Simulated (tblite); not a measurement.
**Geometry relaxation of C5H12F3PSi**

System: C5H12F3PSi.
Method: GFN2-xTB geometry optimisation, gas phase (tblite 0.8.0).

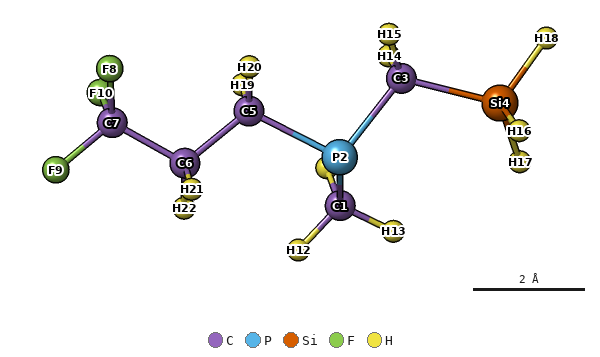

*The starting structure (ball-and-stick view, seen at a tilt; atoms are numbered from 1 in the order of the input).*

Bond lengths as drawn: C–C 1.51 to 1.52 Å, C–F 1.35 Å, C–H 1.09 to 1.11 Å, C–P 1.84 to 1.85 Å, C–Si 1.84 Å and H–Si 1.48 to 1.50 Å.

## The input
```
{"job": {"kind": "relax", "xc": "GFN2-xTB", "basis": "xTB"}, "charge": 0, "multiplicity": 1}
C      0.758000    -1.457000     1.035600
P      0.605800     0.336000     0.602900
C      1.833400     0.451000    -0.777900
Si     3.562000     0.647500    -0.165900
C     -0.968400     0.309300    -0.357300
C     -2.201400     0.216400     0.529100
C     -3.461500     0.236700    -0.296700
F     -3.561200     1.374200    -1.009900
F     -4.546100     0.145300     0.502900
F     -3.503800    -0.809600    -1.146800
H      0.647700    -2.090300     0.149100
H     -0.035400    -1.741200     1.749400
H      1.709100    -1.666800     1.515000
H      1.741800    -0.418700    -1.439500
H      1.567600     1.343300    -1.380100
H      3.721600     1.861000     0.689400
H      3.977000    -0.547300     0.636500
H      4.494200     0.747500    -1.308800
H     -0.948100    -0.517300    -1.072300
H     -1.006500     1.239600    -0.941900
H     -2.222300     1.060600     1.244200
H     -2.174100    -0.700700     1.127800
```

The first line tells a small driver script what to run in tblite; the rest is the geometry in Å.

Hardware: 1 CPU thread, shared host.

Launched with:
```bash
OMP_NUM_THREADS=1 python <driver script> task.json out
```

## Log
```
step      E/eV     max force
  0    -959.87569    1.974
  1    -959.97646    0.555
  2    -959.99727    0.264
  3    -960.00434    0.228
  4    -960.00770    0.121
  5    -960.00999    0.107
  6    -960.01158    0.094
  7    -960.01319    0.106
  8    -960.01458    0.096
  9    -960.01568    0.102
 10    -960.01644    0.068
 11    -960.01703    0.083
 12    -960.01761    0.072
 13    -960.01820    0.071
 14    -960.01869    0.060
 15    -960.01903    0.050
 16    -960.01927    0.048
 17    -960.01949    0.041
 18    -960.01967    0.042
 19    -960.01978    0.024
 20    -960.01985    0.016
 21    -960.01990    0.016
 22    -960.01995    0.021
 23    -960.02001    0.027
 24    -960.02009    0.031
 25    -960.02017    0.029
 26    -960.02027    0.025
 27    -960.02037    0.026
 28    -960.02048    0.024
 29    -960.02059    0.034
 30    -960.02073    0.036
 31    -960.02088    0.035
 32    -960.02102    0.037
 33    -960.02117    0.036
 34    -960.02135    0.048
 35    -960.02156    0.052
 36    -960.02174    0.030
 37    -960.02187    0.021
 38    -960.02196    0.030
 39    -960.02207    0.044
 40    -960.02222    0.043
 41    -960.02235    0.025
 42    -960.02243    0.023
 43    -960.02249    0.024
 44    -960.02257    0.034
 45    -960.02268    0.032
 46    -960.02281    0.027
 47    -960.02293    0.024
 48    -960.02302    0.019
 49    -960.02308    0.023
 50    -960.02313    0.017
 51    -960.02318    0.018
 52    -960.02323    0.017
 53    -960.02328    0.024
 54    -960.02336    0.032
 55    -960.02345    0.031
 56    -960.02355    0.021
 57    -960.02363    0.021
 58    -960.02371    0.019
 59    -960.02378    0.024
 60    -960.02386    0.023
 61    -960.02394    0.019
 62    -960.02402    0.018
 63    -960.02409    0.021
 64    -960.02415    0.022
 65    -960.02422    0.019
 66    -960.02428    0.018
 67    -960.02435    0.022
 68    -960.02443    0.027
 69    -960.02452    0.031
 70    -960.02461    0.027
 71    -960.02471    0.022
 72    -960.02481    0.026
 73    -960.02494    0.036
 74    -960.02508    0.040
 75    -960.02521    0.034
 76    -960.02532    0.025
 77    -960.02541    0.026
 78    -960.02553    0.034
 79    -960.02566    0.036
 80    -960.02575    0.026
 81    -960.02580    0.017
 82    -960.02584    0.021
 83    -960.02588    0.025
 84    -960.02592    0.021
 85    -960.02596    0.014
 86    -960.02598    0.011
 87    -960.02601    0.010
 88    -960.02603    0.011
 89    -960.02606    0.011
 90    -960.02608    0.011
 91    -960.02611    0.011
 92    -960.02613    0.011
 93    -960.02615    0.009
```

## Trajectory as extended XYZ (Å, eV, eV/Å), 5 of the 94 frames kept, from step=0 to step=93
```
22
Properties=species:S:1:pos:R:3:forces:R:3 step=0 energy=-959.87569
C     0.7580   -1.4570    1.0356   -0.5370  -0.3550  -0.0410
P     0.6058    0.3360    0.6029    0.5430   0.2890   0.8540
C     1.8334    0.4510   -0.7779   -1.3420   0.0510  -0.8730
Si    3.5620    0.6475   -0.1659    1.7320   0.0990   0.9420
C    -0.9684    0.3093   -0.3573   -0.1190  -0.0020  -0.6640
C    -2.2014    0.2164    0.5291    0.4840   0.2120   0.6670
C    -3.4615    0.2367   -0.2967    0.1310  -0.0890   0.3650
F    -3.5612    1.3742   -1.0099   -0.2590  -0.4360   0.0270
F    -4.5461    0.1453    0.5029    0.0220   0.0900  -0.4540
F    -3.5038   -0.8096   -1.1468   -0.2220   0.4110   0.0340
H     0.6477   -2.0903    0.1491    0.0790   0.0870   0.0470
H    -0.0354   -1.7412    1.7494    0.2900   0.2390  -0.2450
H     1.7091   -1.6668    1.5150    0.0750   0.1520  -0.0500
H     1.7418   -0.4187   -1.4395   -0.0640   0.0650   0.0490
H     1.5676    1.3433   -1.3801    0.0120  -0.3640   0.2780
H     3.7216    1.8610    0.6894   -0.1570  -0.4120  -0.3040
H     3.9770   -0.5473    0.6365   -0.1760   0.3830  -0.2590
H     4.4942    0.7475   -1.3088   -0.2030  -0.0100   0.1090
H    -0.9481   -0.5173   -1.0723   -0.0720  -0.1280  -0.0790
H    -1.0065    1.2396   -0.9419   -0.0020  -0.0670   0.1130
H    -2.2223    1.0606    1.2442   -0.0760  -0.2340  -0.3520
H    -2.1741   -0.7007    1.1278   -0.1360   0.0200  -0.1650
22
Properties=species:S:1:pos:R:3:forces:R:3 step=23 energy=-960.02001
C     0.7536   -1.4411    1.0268    0.0020   0.0020   0.0010
P     0.6224    0.3658    0.6526    0.0150  -0.0020  -0.0090
C     1.8101    0.4468   -0.7636   -0.0020   0.0030   0.0040
Si    3.6048    0.6257   -0.1478    0.0050  -0.0040   0.0060
C    -0.9491    0.3062   -0.3669   -0.0110   0.0000   0.0000
C    -2.1784    0.2127    0.5312   -0.0110  -0.0010   0.0030
C    -3.4536    0.2329   -0.2839   -0.0070  -0.0010  -0.0050
F    -3.5865    1.3518   -1.0121    0.0030   0.0050  -0.0020
F    -4.5507    0.1505    0.4877   -0.0020  -0.0020  -0.0010
F    -3.5245   -0.7917   -1.1499    0.0010  -0.0060  -0.0040
H     0.6510   -2.0391    0.1217    0.0020   0.0000   0.0070
H    -0.0180   -1.7235    1.7407    0.0060   0.0070   0.0040
H     1.7218   -1.6350    1.4828    0.0030   0.0090  -0.0060
H     1.6791   -0.4252   -1.4072    0.0060   0.0080   0.0060
H     1.5501    1.3325   -1.3461    0.0010   0.0030   0.0110
H     3.6879    1.8287    0.6802    0.0090  -0.0240  -0.0070
H     3.9937   -0.5503    0.6366   -0.0100   0.0120  -0.0140
H     4.4791    0.7346   -1.3187   -0.0110  -0.0030   0.0070
H    -0.9185   -0.5370   -1.0634   -0.0010  -0.0010  -0.0030
H    -0.9966    1.2314   -0.9478    0.0010   0.0010  -0.0010
H    -2.2120    1.0565    1.2234    0.0010  -0.0010   0.0030
H    -2.1762   -0.7138    1.1082    0.0000  -0.0030   0.0010
22
Properties=species:S:1:pos:R:3:forces:R:3 step=46 energy=-960.02281
C     0.7765   -1.4071    1.0516    0.0000   0.0060  -0.0010
P     0.6100    0.3932    0.6637   -0.0150   0.0170  -0.0070
C     1.7991    0.4821   -0.7501    0.0180   0.0050   0.0010
Si    3.6079    0.5903   -0.1564   -0.0020  -0.0040  -0.0100
C    -0.9591    0.3037   -0.3625    0.0180  -0.0040   0.0060
C    -2.1958    0.1956    0.5252    0.0150   0.0040  -0.0180
C    -3.4633    0.2214   -0.3037    0.0090   0.0010   0.0060
F    -3.5873    1.3447   -1.0272    0.0050  -0.0030   0.0080
F    -4.5682    0.1366    0.4564    0.0000  -0.0070  -0.0050
F    -3.5271   -0.7978   -1.1771    0.0060   0.0010   0.0120
H     0.6462   -2.0170    0.1585   -0.0060  -0.0090  -0.0010
H     0.0410   -1.6909    1.8018   -0.0100   0.0020  -0.0030
H     1.7664   -1.5802    1.4670    0.0020  -0.0010   0.0110
H     1.6419   -0.3690   -1.4159    0.0030   0.0090   0.0000
H     1.5605    1.3900   -1.3073   -0.0040  -0.0030   0.0030
H     3.7588    1.7616    0.7049   -0.0120  -0.0060  -0.0010
H     3.9753   -0.6198    0.5837   -0.0020  -0.0050  -0.0040
H     4.4629    0.7017   -1.3408   -0.0090   0.0010  -0.0010
H    -0.9104   -0.5422   -1.0554   -0.0030   0.0120   0.0040
H    -1.0145    1.2264   -0.9482   -0.0010  -0.0180   0.0110
H    -2.2372    1.0339    1.2243   -0.0080  -0.0230  -0.0030
H    -2.1944   -0.7379    1.0923   -0.0030   0.0250  -0.0090
22
Properties=species:S:1:pos:R:3:forces:R:3 step=70 energy=-960.02461
C     0.7730   -1.3694    1.0859   -0.0040   0.0050  -0.0050
P     0.6088    0.4257    0.6717   -0.0140   0.0110   0.0200
C     1.7883    0.5109   -0.7485    0.0190  -0.0020   0.0050
Si    3.6064    0.5511   -0.1794    0.0050   0.0050  -0.0110
C    -0.9538    0.3132   -0.3566    0.0050   0.0030  -0.0010
C    -2.1926    0.1823    0.5232   -0.0010   0.0010  -0.0010
C    -3.4517    0.2001   -0.3166    0.0010   0.0010  -0.0130
F    -3.5790    1.3293   -1.0300   -0.0120   0.0090  -0.0030
F    -4.5661    0.0937    0.4264    0.0110  -0.0080   0.0020
F    -3.4893   -0.8104   -1.2011   -0.0120  -0.0110  -0.0010
H     0.6523   -1.9929    0.2010    0.0170  -0.0040  -0.0080
H     0.0231   -1.6400    1.8270    0.0050   0.0040   0.0060
H     1.7554   -1.5379    1.5210   -0.0090  -0.0030   0.0000
H     1.5974   -0.3160   -1.4351    0.0060  -0.0090   0.0000
H     1.5666    1.4397   -1.2779    0.0070  -0.0030  -0.0040
H     3.7929    1.6753    0.7355   -0.0040  -0.0010   0.0050
H     3.9604   -0.7010    0.4948   -0.0020  -0.0020  -0.0110
H     4.4397    0.7061   -1.3739    0.0030  -0.0030   0.0020
H    -0.8872   -0.5301   -1.0506   -0.0090  -0.0040   0.0000
H    -1.0222    1.2338   -0.9427   -0.0010   0.0110   0.0030
H    -2.2511    1.0119    1.2302    0.0010   0.0040   0.0080
H    -2.1816   -0.7558    1.0806   -0.0130  -0.0020   0.0070
22
Properties=species:S:1:pos:R:3:forces:R:3 step=93 energy=-960.02615
C     0.7740   -1.3327    1.1118   -0.0010   0.0050  -0.0020
P     0.6071    0.4578    0.6784    0.0020  -0.0050  -0.0050
C     1.7884    0.5218   -0.7438    0.0010  -0.0010  -0.0020
Si    3.6139    0.5158   -0.1977    0.0000   0.0010   0.0030
C    -0.9556    0.3351   -0.3510   -0.0040  -0.0020  -0.0030
C    -2.1988    0.1823    0.5193   -0.0010   0.0000   0.0010
C    -3.4539    0.1782   -0.3280    0.0020  -0.0010   0.0020
F    -3.6086    1.3102   -1.0312   -0.0020  -0.0020   0.0050
F    -4.5661    0.0357    0.4126    0.0010   0.0040  -0.0020
F    -3.4660   -0.8256   -1.2212    0.0050   0.0000   0.0030
H     0.6960   -1.9640    0.2271    0.0000   0.0020   0.0080
H     0.0009   -1.6057    1.8278    0.0070  -0.0030  -0.0030
H     1.7414   -1.4867    1.5848   -0.0060   0.0000  -0.0040
H     1.5777   -0.3002   -1.4312   -0.0030  -0.0040   0.0040
H     1.5841    1.4545   -1.2733    0.0030   0.0030   0.0040
H     3.8266    1.5818    0.7791   -0.0040  -0.0020   0.0030
H     3.9649   -0.7793    0.3920   -0.0060   0.0020  -0.0060
H     4.4308    0.7316   -1.3942    0.0030   0.0000   0.0020
H    -0.8785   -0.5023   -1.0510    0.0000  -0.0010  -0.0040
H    -1.0321    1.2604   -0.9292    0.0000  -0.0010  -0.0030
H    -2.2772    1.0082    1.2291    0.0000   0.0010  -0.0030
H    -2.1796   -0.7574    1.0744    0.0030   0.0020   0.0030
```

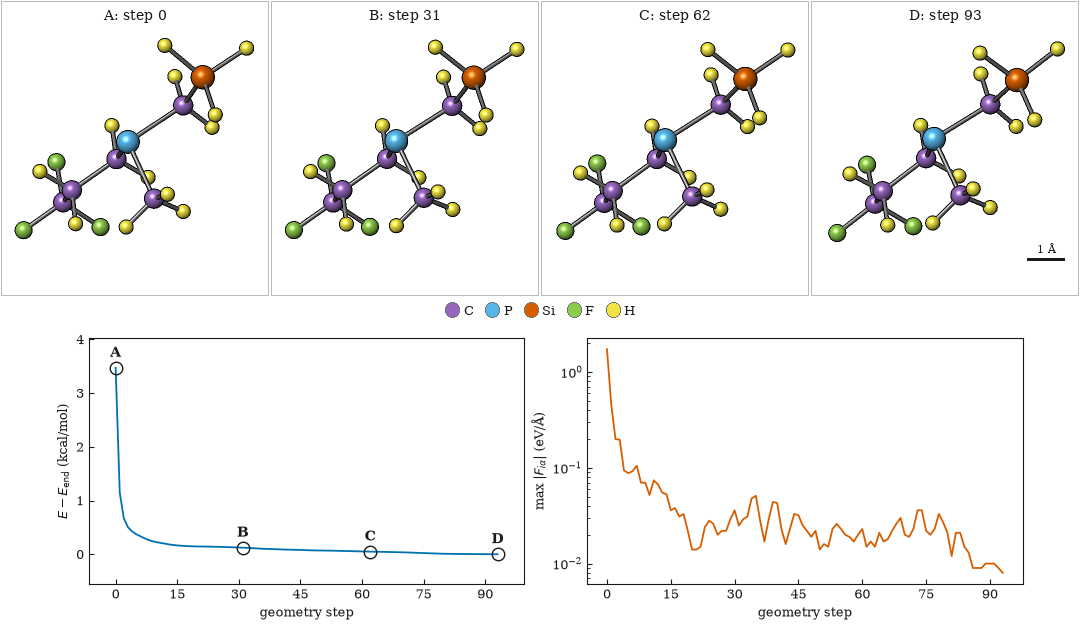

*Frames of the relaxation (ball-and-stick view, seen at a tilt) above the curves, on which the letters mark them (steps are counted from 0).*

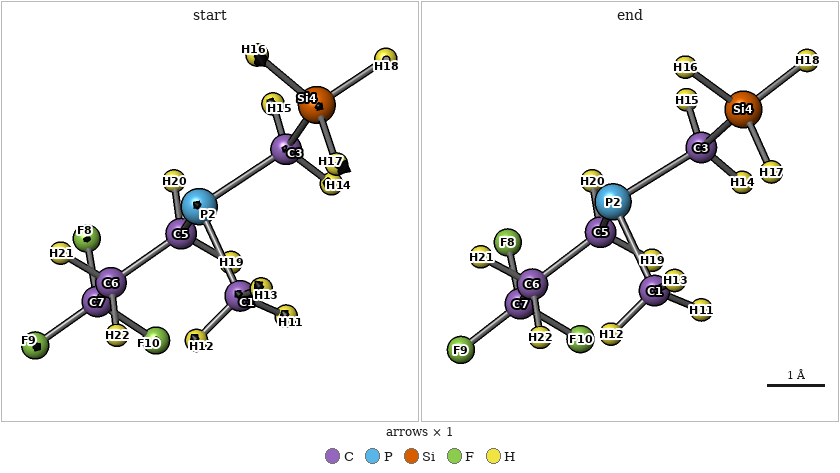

*Before (left) and after (right) the relaxation, at one scale (ball-and-stick view, seen at a tilt). The black arrows give the displacements, at true length.*

The energy falls by 3.47 kcal/mol in 93 geometry steps. The largest force component goes from 1.7 to 0.008 eV/Å. The largest move after the best rigid fit is that of H17, 0.34 Å. By element the largest moves are H 0.34 Å, C 0.15 Å, Si 0.14 Å, F 0.14 Å, P 0.14 Å. Among the contacts that change: C3–Si4 1.844 → 1.905 Å, Si4–H17 1.498 → 1.466 Å, Si4–H16 1.493 → 1.461 Å, P2–C5 1.844 → 1.875 Å. Among the angles that change: C3–P2–C5 100.3° → 96.5°, C3–Si4–H16 112.1° → 109.2°, P2–C1–H13 111.3° → 108.6°. (Atoms are counted from 1 in the order of the input.)

## Summary

```json
{"quantity": "outcome", "value": "converged"}
{"quantity": "total energy", "value": "−960.0262 eV"}
{"quantity": "wall time", "value": "0.89 s"}
{"quantity": "peak memory", "value": "0.18 GiB"}
```

Hardware: one thread of Arm Neoverse V1. The machine was shared with other jobs.
